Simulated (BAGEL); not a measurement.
**UHF/3-21G (density fitting with qzvpp-jkfit) run of CH3BFO (SMILES CB([O])F)**

Aim: the vertical ionisation energy of CH3BFO at UHF/3-21G (density fitting with qzvpp-jkfit), from 2 runs. 

The results are computed with BAGEL 1.2.2.

2 further runs of the same task are left out: 2 set aside as unsound or not needed.

## (1) The structure to begin with

CH3BFO has 7 atoms, charge 0, and is taken as a doublet. SMILES: `CB([O])F`. The shape is that of a PBE0-D4/def2-TZVP optimisation.

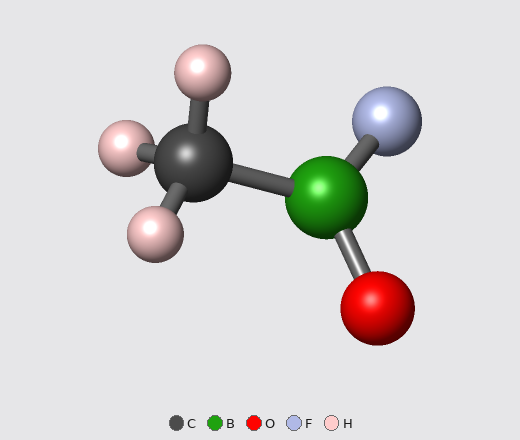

Viewed from a chosen angle; carbon dark grey, boron green, oxygen red, fluorine light blue, hydrogen pink.

## (2) The energy at UHF/3-21G (density fitting with qzvpp-jkfit)

Input file calc.json:

```json
{ "bagel": [

{
  "title": "molecule",
  "basis": "3-21g",
  "df_basis": "qzvpp-jkfit",
  "angstrom": true,
  "geometry": [
    { "atom": "C", "xyz": [   -0.130900,    0.669700,   -0.104700 ] },
    { "atom": "B", "xyz": [    0.184800,   -0.852800,    0.123000 ] },
    { "atom": "O", "xyz": [    0.717500,   -1.194100,    1.301000 ] },
    { "atom": "F", "xyz": [   -0.059900,   -1.775200,   -0.803000 ] },
    { "atom": "H", "xyz": [    0.119000,    1.305500,    0.742900 ] },
    { "atom": "H", "xyz": [    0.428900,    1.008800,   -0.981400 ] },
    { "atom": "H", "xyz": [   -1.198100,    0.770100,   -0.323300 ] }
  ]
},
{
  "title": "uhf",
  "nopen": 1
},
{
  "title": "print",
  "file": "orbitals.molden",
  "orbitals": true
}

]}
```

Started as:

```
$ BAGEL_NUM_THREADS=1 BAGEL calc.json > calc.out
```

Standard output:

```text
* using 1 threads per process

  ===============================================================
  ===============================================================

  *** Geometry ***

  { "atom" : "C", "xyz" : [     -0.247365,      1.265550,     -0.197854 ] },
  { "atom" : "B", "xyz" : [      0.349221,     -1.611558,      0.232436 ] },
  { "atom" : "O", "xyz" : [      1.355878,     -2.256522,      2.458534 ] },
  { "atom" : "F", "xyz" : [     -0.113195,     -3.354642,     -1.517450 ] },
  { "atom" : "H", "xyz" : [      0.224877,      2.467037,      1.403878 ] },
  { "atom" : "H", "xyz" : [      0.810504,      1.906356,     -1.854577 ] },
  { "atom" : "H", "xyz" : [     -2.264081,      1.455278,     -0.610948 ] },

  Number of auxiliary basis functions:      358

  Since a DF basis is specified, we compute 2- and 3-index integrals:
    o Being stored without compression. Storage requirement is 0.005 GB

  Number of basis functions:       42
  Number of electrons      :       31

    * METHOD: MOLECULE                             0.07

  *** Open-shell HF ***

  === Nuclear Repulsion ===
   103.9779109628

      * DIIS with orbital gradients will be used.

  === UHF iteration (3-21g) ===
      0       -237.10598335          0.07174685           0.02
      1       -237.25126926          0.05731878           0.02
      2       -237.32880005          0.03521278           0.02
      3       -237.37784514          0.00688455           0.02
      4       -237.38842372          0.00356638           0.02
      5       -237.39138838          0.00221354           0.02
      6       -237.39289432          0.00169042           0.02
      7       -237.39423758          0.00104405           0.02
      8       -237.39487807          0.00049377           0.02
      9       -237.39500477          0.00017590           0.02
     10       -237.39501879          0.00004600           0.02
     11       -237.39502006          0.00002219           0.02
     12       -237.39502045          0.00000726           0.02
     13       -237.39502058          0.00000277           0.02
     14       -237.39502063          0.00000129           0.02
     15       -237.39502064          0.00000075           0.02
     16       -237.39502065          0.00000046           0.02
     17       -237.39502065          0.00000023           0.02
     18       -237.39502066          0.00000015           0.02
     19       -237.39502066          0.00000013           0.02
     20       -237.39502066          0.00000010           0.02
     21       -237.39502066          0.00000009           0.02
     22       -237.39502066          0.00000006           0.02
     23       -237.39502066          0.00000005           0.02
     24       -237.39502066          0.00000003           0.02
     25       -237.39502066          0.00000002           0.03
     26       -237.39502066          0.00000002           0.03
     27       -237.39502066          0.00000001           0.02
    * SCF iteration converged.

    * S^2 (UHF) is 0.7557

    * Permanent dipole moment:
           (    0.141270,    -0.594231,     0.133882) a.u.

    * METHOD: UHF                                  0.74

    * METHOD: PRINT                                0.00

  ===============================================================
```

Run time: 0.97 s. Hardware: 1 thread of Arm Neoverse V2, shared host; peak memory 0.082 GiB.

## (3) The singlet cation

Input file hf.json:

```json
{ "bagel": [

{
  "title": "molecule",
  "basis": "3-21g",
  "df_basis": "qzvpp-jkfit",
  "angstrom": true,
  "geometry": [
    { "atom": "C", "xyz": [   -0.130900,    0.669700,   -0.104700 ] },
    { "atom": "B", "xyz": [    0.184800,   -0.852800,    0.123000 ] },
    { "atom": "O", "xyz": [    0.717500,   -1.194100,    1.301000 ] },
    { "atom": "F", "xyz": [   -0.059900,   -1.775200,   -0.803000 ] },
    { "atom": "H", "xyz": [    0.119000,    1.305500,    0.742900 ] },
    { "atom": "H", "xyz": [    0.428900,    1.008800,   -0.981400 ] },
    { "atom": "H", "xyz": [   -1.198100,    0.770100,   -0.323300 ] }
  ]
},
{
  "title": "hf",
  "charge": 1
},
{
  "title": "print",
  "file": "orbitals.molden",
  "orbitals": true
}

]}
```

Started as:

```
$ BAGEL_NUM_THREADS=1 BAGEL hf.json > hf.out
```

Standard output:

```text
* using 1 threads per process

  ===============================================================
  ===============================================================

  *** Geometry ***

  { "atom" : "C", "xyz" : [     -0.247365,      1.265550,     -0.197854 ] },
  { "atom" : "B", "xyz" : [      0.349221,     -1.611558,      0.232436 ] },
  { "atom" : "O", "xyz" : [      1.355878,     -2.256522,      2.458534 ] },
  { "atom" : "F", "xyz" : [     -0.113195,     -3.354642,     -1.517450 ] },
  { "atom" : "H", "xyz" : [      0.224877,      2.467037,      1.403878 ] },
  { "atom" : "H", "xyz" : [      0.810504,      1.906356,     -1.854577 ] },
  { "atom" : "H", "xyz" : [     -2.264081,      1.455278,     -0.610948 ] },

  Number of auxiliary basis functions:      358

  Since a DF basis is specified, we compute 2- and 3-index integrals:
    o Being stored without compression. Storage requirement is 0.005 GB

  Number of basis functions:       42
  Number of electrons      :       31

    * METHOD: MOLECULE                             0.07

  *** RHF ***

  === Nuclear Repulsion ===
   103.9779109628

      * DIIS with orbital gradients will be used.

  === RHF iteration (3-21g) ===
      0       -236.64167029          0.03844358           0.01
      1       -236.72346657          0.03754365           0.01
      2       -236.87290251          0.00546571           0.01
      3       -236.88191547          0.00437016           0.01
      4       -236.88675297          0.00197647           0.01
      5       -236.89015638          0.00112604           0.01
      6       -236.89123832          0.00072184           0.01
      7       -236.89188693          0.00023703           0.01
      8       -236.89194389          0.00006467           0.01
      9       -236.89194662          0.00002524           0.01
     10       -236.89194690          0.00001127           0.01
     11       -236.89194695          0.00000471           0.01
     12       -236.89194696          0.00000150           0.01
     13       -236.89194696          0.00000074           0.01
     14       -236.89194696          0.00000048           0.01
     15       -236.89194696          0.00000036           0.01
     16       -236.89194696          0.00000022           0.01
     17       -236.89194696          0.00000014           0.01
     18       -236.89194696          0.00000008           0.01
     19       -236.89194696          0.00000006           0.01
     20       -236.89194696          0.00000005           0.01
     21       -236.89194696          0.00000005           0.01
     22       -236.89194696          0.00000004           0.01
     23       -236.89194696          0.00000003           0.01
     24       -236.89194696          0.00000002           0.01
     25       -236.89194696          0.00000001           0.01
     26       -236.89194696          0.00000001           0.01
     27       -236.89194696          0.00000001           0.01
    * SCF iteration converged.

    * Permanent dipole moment:
           (   -0.079620,    -1.044922,    -0.565934) a.u.

    * METHOD: HF                                   0.40

    * METHOD: PRINT                                0.00

  ===============================================================
```

Wall time 0.62 s (1 thread of Arm Neoverse V2, shared host); peak memory 0.082 GiB.

## (4) Outcome

Level: UHF/3-21G (density fitting with qzvpp-jkfit).

```
                                          quantity          value
                      doublet CH3BFO: total energy  -237.39502 Eh
                     doublet CH3BFO: dipole moment         1.59 D
                              doublet CH3BFO: ⟨S²⟩          0.756
                      singlet cation: total energy  -236.89195 Eh
                       singlet cation: HOMO energy      -21.85 eV
                       singlet cation: LUMO energy      -11.04 eV
                     singlet cation: HOMO–LUMO gap       10.81 eV
vertical ionisation energy (to the singlet cation)      13.689 eV
```

**Reading.** The vertical ionisation energy comes to 13.69 eV (316 kcal/mol). Only the singlet of the ionised species was computed; a triplet could lie lower.
